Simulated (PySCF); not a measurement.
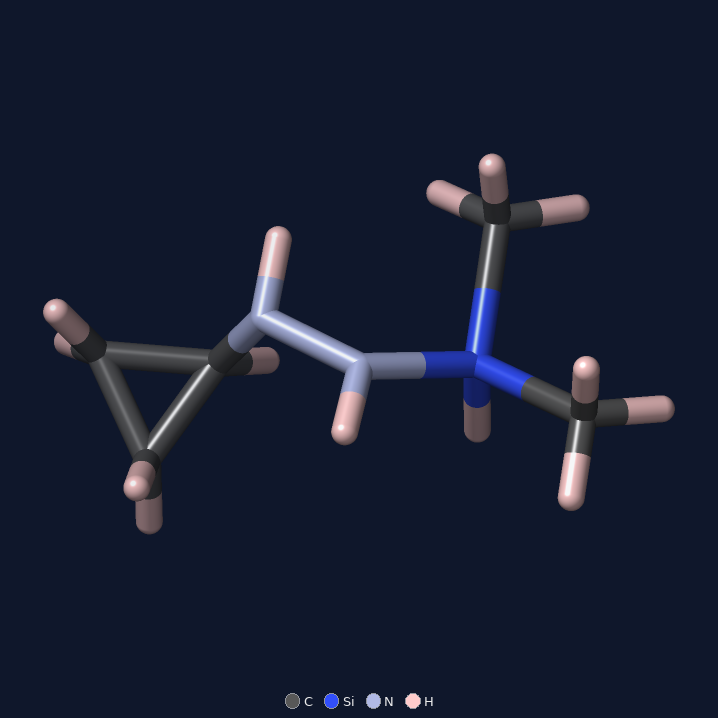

Computed geometry: GFN2-xTB optimisation. No frequency run is at hand to confirm it as a minimum. Method: PBE0/pcSseg-1, gas phase (PySCF 2.14.0).

> Give the dipole moment at this level.

0.68 D.

> Give the HOMO–LUMO gap at this level.

7.44 eV.

> Estimate the HOMO energy (Kohn–Sham orbital).

−6.22 eV.

The geometry is semi-empirical. Around Si such bond lengths and angles can be off by a tenth of an ångström or more and by several degrees, and values that hang on the shape move with them.

The PBE0/pcSseg-1 NMR shielding run behind this (22 atoms in its input) took 2 min of wall time on one thread (processor not recorded).
